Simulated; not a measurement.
Ligand exchange: C4H10 + Si(NH2)4 → C4H11N + SiH(NH2)3

Species: C4H10 (butane) `CCCC`, singlet; Si(NH2)4, singlet; C4H11N (butylamine) `CCCCN`, singlet; SiH(NH2)3, singlet. The partners trade H for NH2: C–H and Si–NH2 bonds give way to C–NH2 and Si–H.

Shapes, held fixed at every level: PBE0-D4/def2-TZVP. Flexible molecules stand in one conformer, not always the lowest. Programs: an electronic-structure code. Electronic energies: no zero-point or thermal term.

```tsv
level	kind	ΔE (kJ/mol)	less CCSD(T)/CBS estimate	core time (sum over the molecules)
PBE-D4/def2-TZVPP	GGA	+131.8	-8.6	53 s
r2SCAN-D4/def2-TZVPP	meta-GGA	+141.4	+1.0	82 s
wB97X-V/def2-TZVPP	range-separated hybrid	+134.9	-5.5	2.6 min
MP2/def2-TZVPP	perturbation theory	+141.5	+1.1	–
CCSD(T)/def2-TZVPP	coupled cluster or CI	+137.3	-3.1	1.6 h
CCSD/def2-TZVPP	coupled cluster or CI	+138.4	-2.0	–
CCSD(T)/CBS estimate	coupled cluster or CI	+140.4	0.0	3.1 h
```

The highest level, CCSD(T)/CBS estimate, gives ΔE = +140.4 kJ/mol; the levels span +131.8 to +141.5. The column of differences is taken from that level and isn't an error. No measured value is set beside it here. The CBS estimate extrapolates MP2 from def2-TZVPP and def2-QZVPP and adds CCSD(T) − MP2 in the triple-zeta set, cores frozen. Core time is wall time times threads, on shared x86 and Arm servers, and rough.

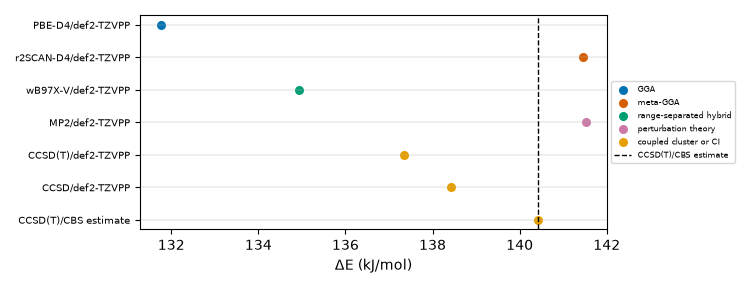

The values of the table, level by level.

Time and hardware: 19 of the runs behind this (inputs of 11 to 16 atoms) took 1.8 s to 4.4 min of wall time each (median 5.5 s), on 2 to 4 threads of Arm Neoverse V1 or Intel Xeon 6975P-C (where recorded), plus one NVIDIA H100 GPU for one of the runs. Some hosts and some GPUs were shared, and the program was a development build.
